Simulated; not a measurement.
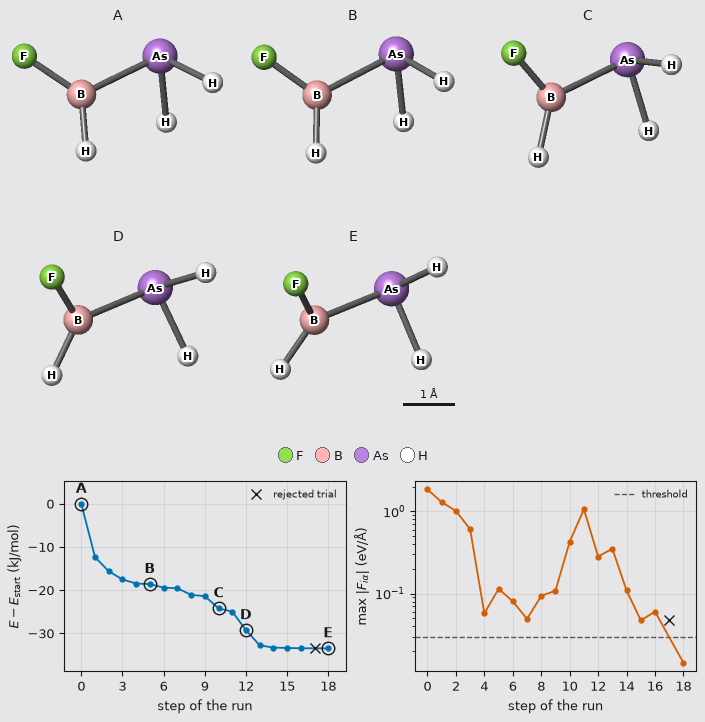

Frames of a relaxation of BAsH3F (coarse preliminary run), marked on the history of the run. Style: ball-and-stick. Shown at a tilt.

The start comes from a force field.

Method: RKS PBE-D4/def2-SVP.

The input:
```yaml
crystal:
  periodic: [false, false, false]
  atoms:
    - {symbol: F, position_ang: [-2.025600, -0.120400, -0.742200]}
    - {symbol: B, position_ang: [-0.769600, -0.391900, -0.229400]}
    - {symbol: As, position_ang: [0.565500, 1.099300, 0.050000]}
    - {symbol: H, position_ang: [-0.412200, -1.495900, 0.028300]}
    - {symbol: H, position_ang: [1.732700, 0.261700, -0.643600]}
    - {symbol: H, position_ang: [0.951300, 0.583200, 1.490600]}
basis:
  gaussian: {orbitals: def2-SVP}
hamiltonian: {xc: pbe, dispersion: d4}
relax: {f_tol: 0.03, max_steps: 200}
```

Run as
```bash
dft run in.yaml --threads 2 --pin off --events-out ev --progress --plain --max-ram 4352MiB
```

What happens along the run?

Answer. Over 17 accepted moves (18 points after the start) the energy falls by 33.4 kJ/mol. Largest force component: 1.9 eV/Å at the start, 0.014 eV/Å at the end. The line search rejected the trial step at point 17 of the run, counted from 0. The atom that moves furthest after the best rigid fit is H4 (1.10 Å). By element the largest moves are H 1.10 Å, F 1.04 Å, As 0.36 Å, B 0.14 Å. Some distances before and after: As3–H5 1.595 → 1.534 Å, F1–B2 1.384 → 1.331 Å, As3–H6 1.578 → 1.535 Å, B2–H4 1.189 → 1.221 Å. Among the angles between lasting bonds that change: F1–B2–H4 122.4° → 117.5°, As3–B2–H4 117.2° → 121.8°, B2–As3–H6 92.7° → 95.2°. Among other motions, groups turn about B2–As3 by about 90°. Cost: 16 s on 2 threads of Arm Neoverse V2 (shared host). From step 0 to 5: F and H atoms move most (0.11 Å), energy −18.6 kJ/mol. From step 5 to 10: F1 moves most (0.47 Å), energy −5.62 kJ/mol. From step 10 to 12: H4 moves most (0.39 Å), energy −5.06 kJ/mol. From step 12 to 18: F1 moves most (0.24 Å), energy −4.19 kJ/mol.
